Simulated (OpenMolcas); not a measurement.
**Excited-state calculation of CO**

- system: CO, SMILES [C-]#[O+]
- method: CASPT2/cc-pVDZ-DK, DKH2 (OpenMolcas 26.06)

The run did not end well. The geometry comes from this level: PBE0-D4/def2-TZVP.

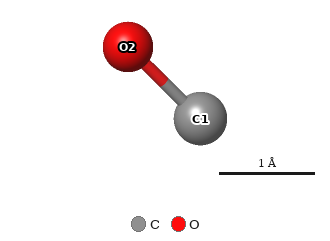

Figure 1. The structure (ball-and-stick view, seen at an oblique angle; atoms are numbered from 1 in the order of the input).

## The input
```
&GATEWAY
  Coord
  2
  angstrom
  C        0.479900      -0.155100       0.247200
  O       -0.479900       0.155100      -0.247200
  Basis=cc-pVDZ-DK
  Group=NoSym

&SEWARD
  Relativistic=R02E00

&RASSCF
  FileOrb=$CurrDir/step2.RasOrb
  Spin=1
  Nactel=8 0 0
  Inactive=3
  Ras2=7
  CIRoot=5 5 1
  OrbListing=Nothing

&CASPT2
  Multistate=all
```

Hardware: 1 thread of Intel Xeon (Granite Rapids), 64 GiB of memory available, shared host.

Launch command:
```bash
export MOLCAS_MEM=2
pymolcas step18.input > step18.log
```

## Output
```
--- Start Module: gateway ---

                                              &GATEWAY

                       available to each process: 2.0 MB of memory, 1 thread

---------------------------------------------------------------------------------------------
  Nr.	 Label		Type		Offset		Length	   Atime	  Address
---------------------------------------------------------------------------------------------
  1	FILETABL    	CHAR	-39628825801304	       26929           5	[0x55558154a0b0]
  2	DBSC        	CHAR	    -297833208	     1456001          58	[0x79603da9c010]
---------------------------------------------------------------------------------------------
Maximal available memory for Molcas = 517070
 ?mma_allo_?D: error: out-of-memory
 label: Shells
  available (kB):          517
  required  (kB):          792

--- Stop Module: gateway /rc=-6 ---

.########################.
.# Non-zero return code #.
.########################.

    Timing: Wall=0.03 User=0.02 System=0.00
```

## What the run reported

```tsv
quantity	value
outcome	ended with an error
peak memory	0.085 GiB
```

## What went wrong

Some settings of this run were drawn to be unusual or wrong (mem set to 2 (from default)). The run ended with an error.

Run time: the OpenMolcas run behind this (2 atoms in its input) lasted 0.18 s of wall time on one thread of Intel Xeon 6975P-C (Granite Rapids). The machine was shared with other jobs, which can slow a run.
